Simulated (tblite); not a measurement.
## Run report: C5H8N2O2Si, frequency calculation

System: C5H8N2O2Si.
Method: GFN2-xTB harmonic vibrations, gas phase (tblite 0.8.0).

It belongs to a series of runs on one base structure; here: H on C replaced by COOCH3.

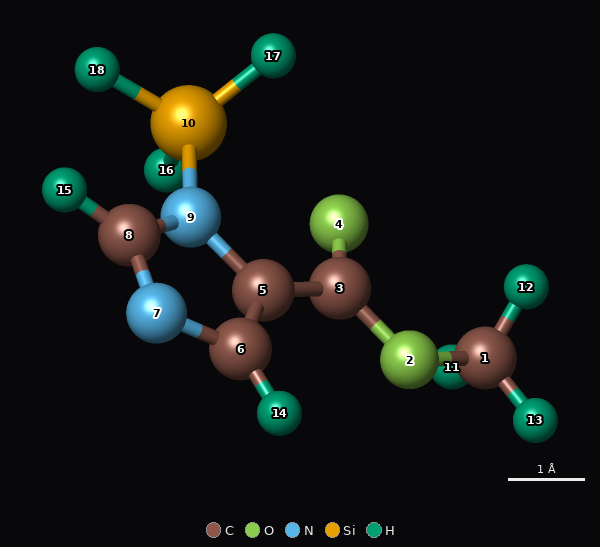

The structure (ball-and-stick view, seen at a tilt; atoms are numbered from 1 in the order of the input).

Input file
```
{"job": {"kind": "ir", "xc": "GFN2-xTB", "basis": "xTB"}, "charge": 0, "multiplicity": 1}
C      3.114286     0.729128     0.183631
O      2.092452    -0.253228     0.068602
C      0.845022     0.205317     0.050291
O      0.560984     1.394063     0.126227
C     -0.183093    -0.788452    -0.066255
C     -0.243508    -2.163644    -0.170749
N     -1.533332    -2.545332    -0.252776
C     -2.233676    -1.435942    -0.200140
N     -1.478762    -0.332900    -0.087088
Si    -1.905310     1.385100     0.021569
H      3.074232     1.420336    -0.660616
H      2.995250     1.295111     1.109700
H      4.054916     0.185282     0.186859
H      0.558357    -2.873805    -0.189643
H     -3.303638    -1.401830    -0.242676
H     -1.471931     2.064665    -1.187860
H     -1.578558     1.877556     1.349315
H     -3.372449     1.244892    -0.050049
```

The first line tells a small driver script what to run in tblite; the rest is the geometry in Å.

Machine: 1 CPU thread, shared host.

Command:
```bash
OMP_NUM_THREADS=1 python <driver script> task.json out
```

The program's output
```
mode    cm-1     km/mol
  1      59.7      0.11
  2      91.2      1.52
  3     106.0     20.91
  4     113.9      0.01
  5     147.4      0.02
  6     222.0     27.62
  7     237.4      6.87
  8     300.0     45.98
  9     355.3      1.10
 10     401.4      2.78
 11     433.9     13.03
 12     555.9     12.22
 13     569.1     30.73
 14     607.0     56.66
 15     614.3     75.55
 16     640.0     62.79
 17     719.8     23.54
 18     732.7    189.23
 19     785.6      7.86
 20     816.9      5.50
 21     841.8      0.06
 22     852.6    311.62
 23     883.2    138.24
 24     921.9     21.80
 25     988.3      3.45
 26    1076.6     93.43
 27    1099.8      7.41
 28    1120.5      1.58
 29    1141.1     26.77
 30    1151.2      1.11
 31    1226.8    495.81
 32    1314.6      2.67
 33    1347.0      7.81
 34    1382.5     36.79
 35    1392.4    106.72
 36    1441.1      9.53
 37    1443.7    108.22
 38    1458.8      1.46
 39    1533.0    177.41
 40    1660.6    511.28
 41    2177.1    341.03
 42    2337.6     75.29
 43    2360.8    360.88
 44    2978.9     13.20
 45    2989.6     13.50
 46    3051.0      6.79
 47    3177.7     15.91
 48    3178.4      2.79
```

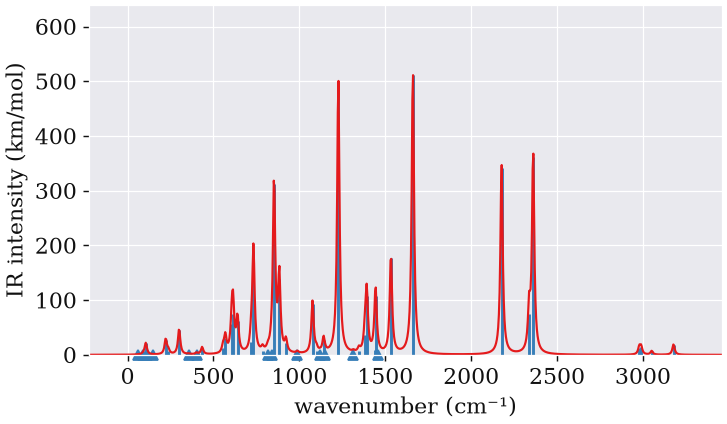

Harmonic infrared spectrum, unscaled: sticks (degenerate modes added up, dark ones marked on the axis) with a Lorentzian envelope of 16 cm⁻¹ full width, scaled to the tallest stick. 48 modes from 60 to 3178 cm⁻¹, none imaginary. The strongest line is at 1661 cm⁻¹ (511 km/mol).

Key numbers

- outcome: converged
- total energy: −831.3708 eV
- zero-point energy: 78.6810 kcal/mol
- wall time: 0.61 s
- peak memory: 0.18 GiB

Hardware used: one thread of Arm Neoverse V2. The machine was shared with other jobs.
